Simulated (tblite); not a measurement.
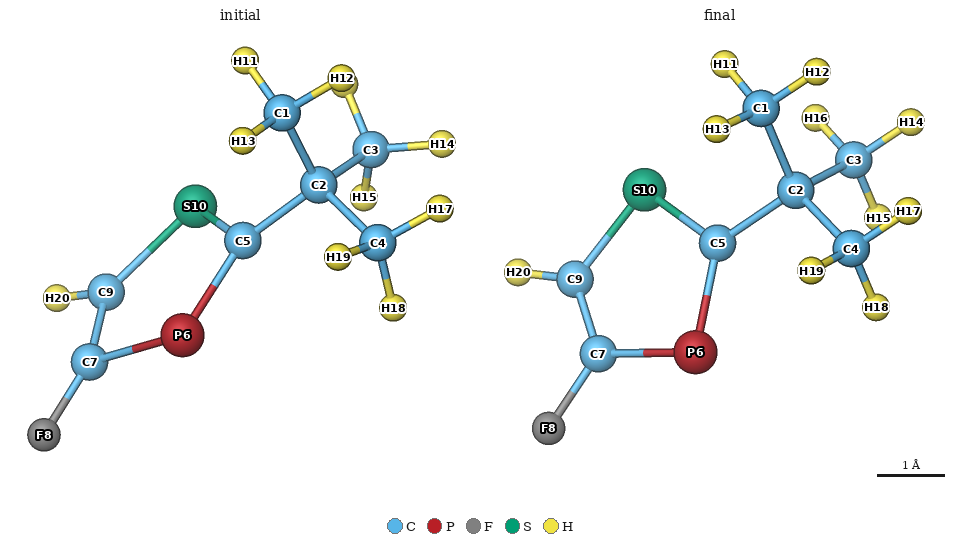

The structure of C7H10FPS before (left) and after (right) a relaxation, at one scale.

The picture is a ball-and-stick view, seen from a free direction.

The calculation used GFN2-xTB geometry optimisation, gas phase in tblite 0.8.0. 

Question: Summarise the run.

Answer: After 123 geometry steps the energy has fallen by 64.5 kcal/mol. H15 moves most after the best rigid fit: 0.66 Å. By element the largest moves are H 0.66 Å, S 0.60 Å, P 0.58 Å, F 0.57 Å, C 0.45 Å. Near-neighbour distances that change, for instance: C9–S10 1.862 → 1.709 Å, P6–C7 1.906 → 1.776 Å, C5–S10 1.684 → 1.734 Å, C4–H18 1.136 → 1.088 Å. Bond angles that change, for instance: F8–C7–C9 152.1° → 120.5°, P6–C7–C9 97.3° → 119.4°, C7–C9–H20 106.4° → 125.8°. Among other motions, torsion angles change about C2–C3 by about 30°, C2–C5 by about 25°. Cost: 1 s on 1 thread of Arm Neoverse V2, with other jobs on the host.
